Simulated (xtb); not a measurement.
# Run report: C2H4Cl4Si2, frequency calculation (part 1 of 2)

The run: frequency calculation of C2H4Cl4Si2, SMILES Cl[SiH2]C=C[Si](Cl)(Cl)Cl. Method and program: GFN2-xTB (xtb 6.7.1).

The geometry was optimised with GFN2-xTB.

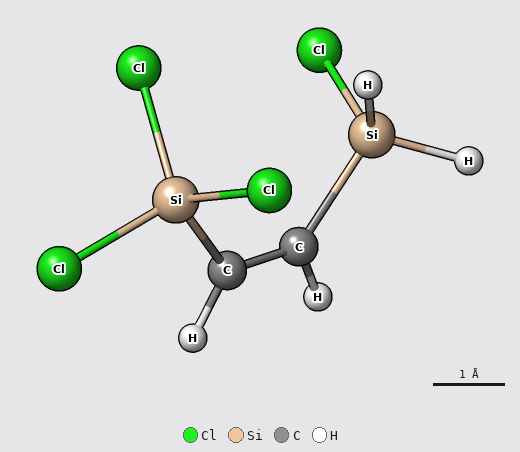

Figure 1. The structure (ball-and-stick view, seen at a tilt).

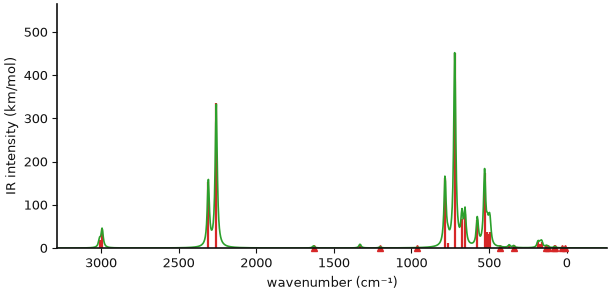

Figure 2. Harmonic infrared spectrum, unscaled: sticks (degenerate modes added up, dark ones marked on the axis) with a Lorentzian envelope of 16 cm⁻¹ full width, scaled to the tallest stick. 30 modes from 14 to 3009 cm⁻¹, none imaginary. The strongest line is at 722 cm⁻¹ (452 km/mol).

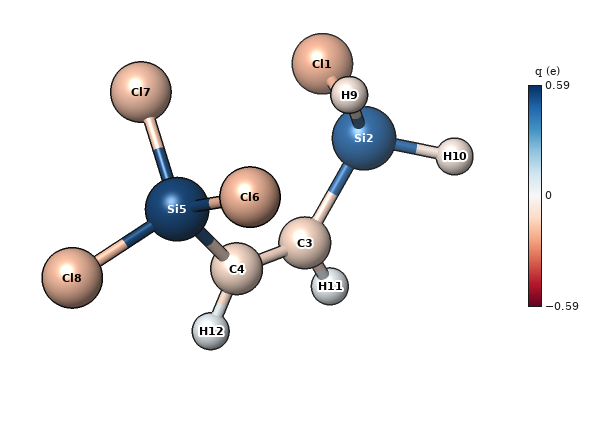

Figure 3. Mulliken charges, as the colour of each atom (ball-and-stick view, seen at a tilt; atoms are numbered from 1 in the order of the input). By element: Cl −0.22 to −0.18, Si +0.49 to +0.56, C −0.13 to −0.12 and H −0.07 to +0.06 e.

The input that produced these results follows, with the program's output.

Input (input.xyz)
```
12
start
Cl     2.31297     1.59859    -1.44669
Si     1.79315     0.61684     0.23260
C      0.81733    -0.91300    -0.29912
C     -0.50342    -1.08772    -0.33103
Si    -1.84476     0.14324     0.16692
Cl    -1.81248     0.46490     2.16628
Cl    -1.62930     1.91163    -0.78820
Cl    -3.62972    -0.66316    -0.33323
H      1.01846     1.50870     1.08512
H      3.00501     0.15009     0.90466
H      1.43101    -1.74347    -0.63613
H     -0.88124    -2.04165    -0.68727
```

File .CHRG
```
0
```

File .UHF
```
0
```

File xtb.inp
```
$symmetry
   desy=0.01
$end
```

Command:
```bash
xtb input.xyz --input xtb.inp --gfn 2 --hess -P 1 | tee run.log
```

Log
```
* xtb version 6.7.1
   ID    Z sym.   atoms
    1   17 Cl     1, 6-8
    2   14 Si     2, 5
    3    6 C      3, 4
    4    1 H      9-12

           -------------------------------------------------
          |                Calculation Setup                |
           -------------------------------------------------

          program call               : xtb input.xyz --input xtb.inp --gfn 2 --hess -P 1
          coordinate file            : input.xyz
          omp threads                :                     1

           -------------------------------------------------
          |                 G F N 2 - x T B                 |
           -------------------------------------------------

      * Hamiltonian:
        H0-scaling (s, p, d)           1.850000    2.230000    2.230000
        zeta-weighting                 0.500000
      * Dispersion:
        s8                             2.700000
        a1                             0.520000
        a2                             5.000000
        s9                             5.000000
      * Repulsion:
        kExp                           1.500000    1.000000
        rExp                           1.000000
      * Coulomb:
        alpha                          2.000000
        third order                    shell-resolved
        anisotropic                    true
        a3                             3.000000
        a5                             4.000000
        cn-shift                       1.200000
        cn-exp                         4.000000
        max-rad                        5.000000

          ...................................................
          :                      SETUP                      :
          :.................................................:
          :  # basis functions                  72          :
          :  # atomic orbitals                  66          :
          :  # shells                           26          :
          :  # electrons                        48          :
          :  max. iterations                   250          :
          :  Hamiltonian                  GFN2-xTB          :
          :  restarted?                      false          :
          :  GBSA solvation                  false          :
          :  PC potential                    false          :
          :  electronic temp.          300.0000000     K    :
          :  accuracy                    1.0000000          :
          :  -> integral cutoff          0.2500000E+02      :
          :  -> integral neglect         0.1000000E-07      :
          :  -> SCF convergence          0.1000000E-05 Eh   :
          :  -> wf. convergence          0.1000000E-03 e    :
          :  Broyden damping             0.4000000          :
          :  net charge                          0          :
          :  unpaired electrons                  0          :
          ...................................................

 iter      E             dE          RMSdq      gap      omega  full diag
   1    -28.0787976 -0.280788E+02  0.679E+00    3.91       0.0  T
   2    -28.2194453 -0.140648E+00  0.330E+00    3.52       1.0  T
   3    -28.2320475 -0.126022E-01  0.240E+00    3.61       1.0  T
   4    -28.2601271 -0.280797E-01  0.109E+00    3.52       1.0  T
   5    -28.2685120 -0.838487E-02  0.498E-01    3.57       1.0  T
   6    -28.2682684  0.243564E-03  0.365E-01    3.57       1.0  T
   7    -28.2690881 -0.819702E-03  0.130E-01    3.57       1.0  T
   8    -28.2691138 -0.256844E-04  0.778E-02    3.57       1.0  T
   9    -28.2691280 -0.141502E-04  0.327E-02    3.57       1.0  T
  10    -28.2691309 -0.290620E-05  0.210E-02    3.57       1.4  T
  11    -28.2691332 -0.234659E-05  0.104E-02    3.57       2.8  T
  12    -28.2691337 -0.459385E-06  0.518E-03    3.57       5.6  T
  13    -28.2691337 -0.663423E-07  0.328E-03    3.57       8.8  T
  14    -28.2691338 -0.436484E-07  0.166E-03    3.57      17.4  T
  15    -28.2691338 -0.171040E-08  0.159E-03    3.57      18.1  T
  16    -28.2691338 -0.175733E-07  0.829E-04    3.57      34.8  T
  17    -28.2691338 -0.499709E-08  0.331E-04    3.57      87.1  T

   *** convergence criteria satisfied after 17 iterations ***

         #    Occupation            Energy/Eh            Energy/eV
      -------------------------------------------------------------
         1        2.0000           -1.0872339             -29.5851
       ...           ...                  ...                  ...
        18        2.0000           -0.4495535             -12.2330
        19        2.0000           -0.4488342             -12.2134
        20        2.0000           -0.4462008             -12.1417
        21        2.0000           -0.4419357             -12.0257
        22        2.0000           -0.4388733             -11.9424
        23        2.0000           -0.4329683             -11.7817
        24        2.0000           -0.4144332             -11.2773 (HOMO)
        25                         -0.2832729              -7.7082 (LUMO)
        26                         -0.2012943              -5.4775
        27                         -0.1934129              -5.2630
        28                         -0.1832087              -4.9854
        29                         -0.1771737              -4.8211
       ...                                ...                  ...
        66                          0.7986302              21.7318
      -------------------------------------------------------------
                  HL-Gap            0.1311603 Eh            3.5691 eV
             Fermi-level           -0.3488531 Eh           -9.4928 eV

 SCC (total)                   0 d,  0 h,  0 min,  0.118 sec
 SCC setup                      ...        0 min,  0.000 sec (  0.157%)
 Dispersion                     ...        0 min,  0.000 sec (  0.079%)
 classical contributions        ...        0 min,  0.000 sec (  0.026%)
 integral evaluation            ...        0 min,  0.026 sec ( 22.216%)
 iterations                     ...        0 min,  0.062 sec ( 53.024%)
 molecular gradient             ...        0 min,  0.029 sec ( 24.228%)
 printout                       ...        0 min,  0.000 sec (  0.248%)

         :::::::::::::::::::::::::::::::::::::::::::::::::::::
         ::                     SUMMARY                     ::
         :::::::::::::::::::::::::::::::::::::::::::::::::::::
         :: total energy             -28.114385382125 Eh    ::
         :: gradient norm              0.000030226073 Eh/a0 ::
         :: HOMO-LUMO gap              3.569053837831 eV    ::
         ::.................................................::
         :: SCC energy               -28.269072323441 Eh    ::
         :: -> isotropic ES            0.046719391062 Eh    ::
         :: -> anisotropic ES         -0.000112263179 Eh    ::
         :: -> anisotropic XC          0.005859393902 Eh    ::
         :: -> dispersion             -0.015969501846 Eh    ::
         :: repulsion energy           0.154686941315 Eh    ::
         :: add. restraining           0.000000000000 Eh    ::
         :: total charge               0.000000000000 e     ::
         :::::::::::::::::::::::::::::::::::::::::::::::::::::

           -------------------------------------------------
          |                Numerical Hessian                |
           -------------------------------------------------
step length          :   0.00500
SCC accuracy         :   0.30000
Hessian scale factor :   1.00000
frozen atoms in %    :   0.00000    0
RMS gradient         :   0.00003
estimated CPU  time      0.05 min

writing file <hessian>.

 projected vibrational frequencies (cm⁻¹)
eigval :       -0.00    -0.00     0.00     0.00     0.00     0.00
eigval :       13.59    31.59    74.92    79.26   121.36   131.71
eigval :      161.18   171.69   185.14   341.73   370.70   430.09
eigval :      493.56   499.13   510.74   529.18   575.66   655.26
eigval :      675.24   721.56   764.84   783.87   961.52  1202.15
eigval :     1331.41  1630.59  2257.72  2308.66  2992.38  3008.78
           -------------------------------------------------
          |                Property Printout                |
           -------------------------------------------------

    * Orbital Energies and Occupations
```

The xtb run behind this (12 atoms in its input) took 4.6 s of wall time on one thread of Intel Xeon at 2.5 GHz (Skylake/Cascade Lake). The host was shared with other jobs, which can slow a run.
